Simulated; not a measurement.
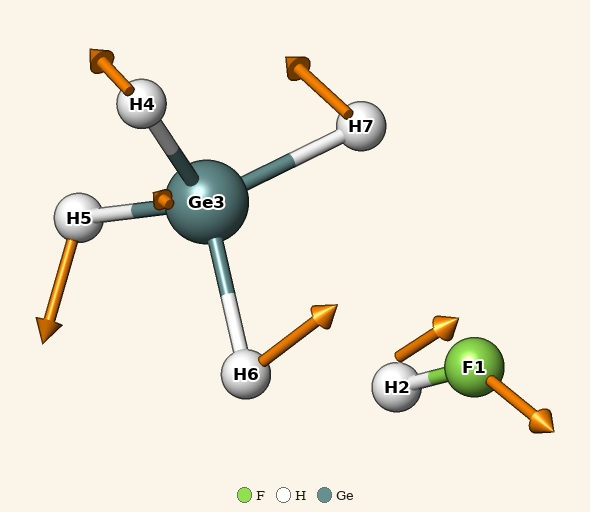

The arrows show one normal mode. Harmonic vibrations computed with RKS PBE0-D4/def2-TZVP at a stationary point of the same level.

At what wavenumber does it lie?

Answer. 50 cm⁻¹; it is mode 2 of 15 counted from the lowest.

Timing: the PBE0-D4/def2-TZVP vibrational analysis behind this (7 atoms in its input) took 39 s of wall time on 2 threads of Arm Neoverse V1. The host was shared, so the time is rough. The program was a development build.
